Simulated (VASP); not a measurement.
# TiTe₂: electron bands, by element

TiTe₂, trigonal, space group P3̄m1 (No. 164), a = 3.801 Å and c = 6.557 Å. Computed with r²SCAN in VASP (7 × 7 × 4 k-points). The size of the dots shows how much of each state lies on each element, as shares of the weight projected on atoms.

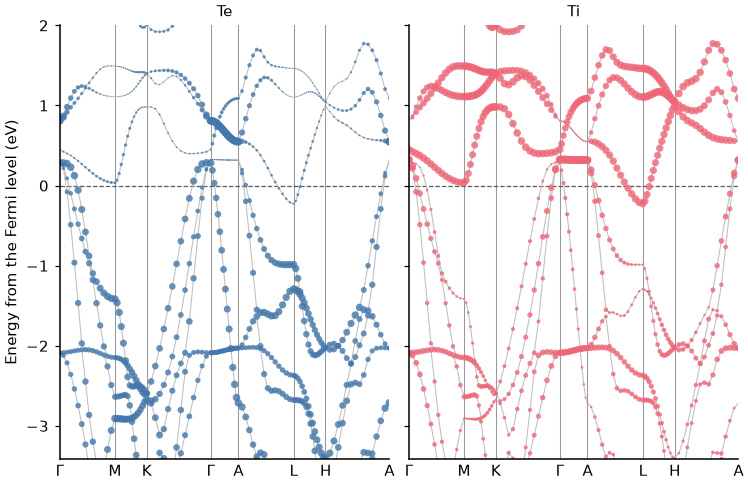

Within 0.3 eV of the Fermi level the states on these lines have 62 % of their weight on Ti and 38 % on Te. Spin–orbit coupling is left out; with Te in the crystal it would split and shift some of these bands, gaps included.

Run time: 8.7 min on 1 MPI rank of Intel Xeon Platinum 8259CL at 2.50GHz (Skylake/Cascade Lake), shared host (VASP, SCF and bands, r2SCAN, TiTe2, 3 atoms, k-mesh 7×7×4, cutoff 400 eV).
